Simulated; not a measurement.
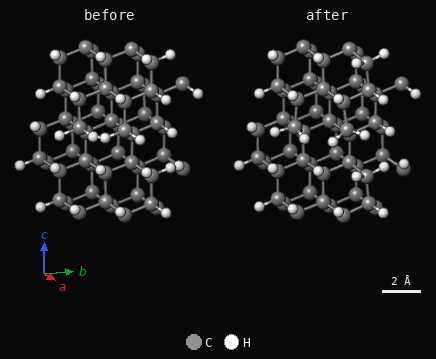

The structure of a wire of composition C96H50 before (left) and after (right) a relaxation, at one scale.

Style: ball-and-stick. Shown: the atoms within 5.8 Å of the atom that moves most (axes of the cell of the calculation, with the vacuum cut short (origin shifted)), slightly off an axis.

All numbers below come from DFT, PBEsol, PAW, plane waves. Settings: plane-wave cutoff 420 eV; k-point mesh 1 × 1 × 3; no spin polarisation; atoms relaxed in a fixed cell; force threshold 0.03 eV/Å; at most 80 steps.

### Describe what moved and what it gained.

The energy falls by 19.341 eV per cell of the calculation in 5 geometry steps. The largest force component goes from 11 to 0.02 eV/Å. An H atom moves most relative to the centre of the atoms: 0.65 Å. Largest moves by element: H 0.65 Å, C 0.25 Å. The cell stays as it was. Among the contacts that change: H–H 0.638 → 1.582 Å, C–H 1.200 → 1.109 Å, C–C 1.597 → 1.513 Å, C–H 1.178 → 1.098 Å. Near contacts open, among them: H–H (0.64 → 1.58 Å), H–H (0.65 → 1.58 Å). Among the angles between lasting bonds that change: C–C–C 113.2° → 104.3°, H–C–H 111.5° → 104.1°, C–C–H 114.2° → 107.3°. Cost: 9.7 s on 1 × NVIDIA GB200 with 8 threads of Arm Neoverse-V2, peak memory 2.7 GiB.
